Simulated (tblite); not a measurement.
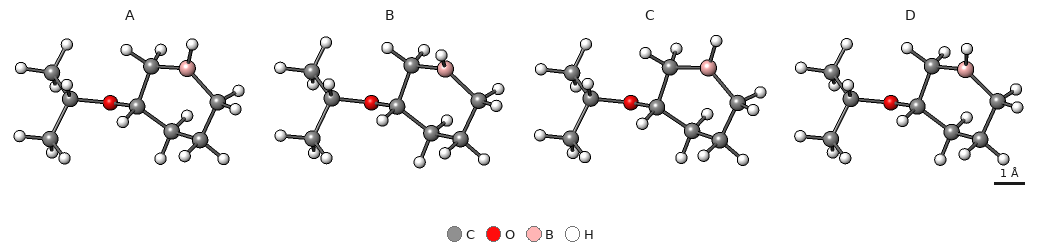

4 geometries from one relaxation of C₈H₁₇BO, in shuffled order. A ball-and-stick model, seen at a tilt.

All numbers below come from tblite, GFN2-xTB geometry optimisation, gas phase. 

Question: Order the frames from highest to lowest energy.

Answer: B, D, A, C. They are steps 0, 25, 32, 70, at +30.4 kJ/mol, +4.25 kJ/mol, +2.01 kJ/mol relative to the last. The energy falls by 30.4 kJ/mol in 70 geometry steps. An H atom moves most after the best rigid fit: 0.84 Å. By element the largest moves are H 0.84 Å, C 0.21 Å, B 0.12 Å, O 0.06 Å. Near-neighbour distances that change, for instance: C–H 1.127 → 1.087 Å, B–C 1.600 → 1.570 Å, C–C 1.549 → 1.525 Å, C–H 1.107 → 1.088 Å. Bond angles that change, for instance: C–C–B 110.3° → 115.4°, H–C–H 109.5° → 105.1°, B–C–H 108.9° → 113.2°. Among other motions, torsion angles change about B–C by about 35°, B–C by about 35°. Cost: 0.52 s on 1 thread of Arm Neoverse V2, on a shared host.
